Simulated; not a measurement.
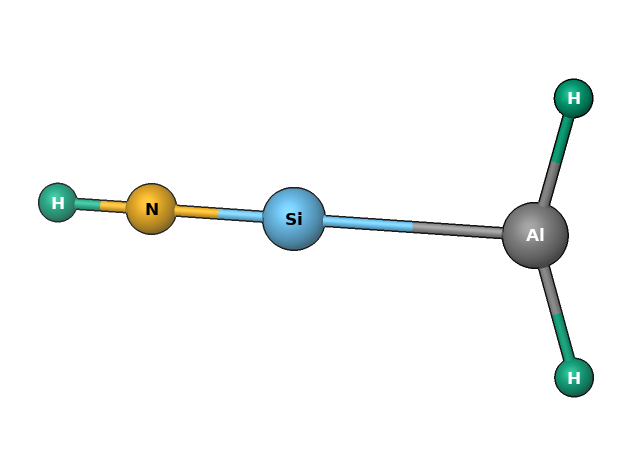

(Drawn from a calculation with the program.)

Rendered structure (ball-and-stick style). Every bond is drawn as one stick, whatever its order.

State: charge +1, singlet.

Description:

The species is AlH3NSi(+). All atoms lie on one plane. Coordination: 1 Al trigonal planar; 1 N linear; 1 Si linear.

A run of the calculation behind this (6 atoms in its input) took 7 s (wall time) on 2 threads of Arm Neoverse V2. The host was shared, and the program was a development build.
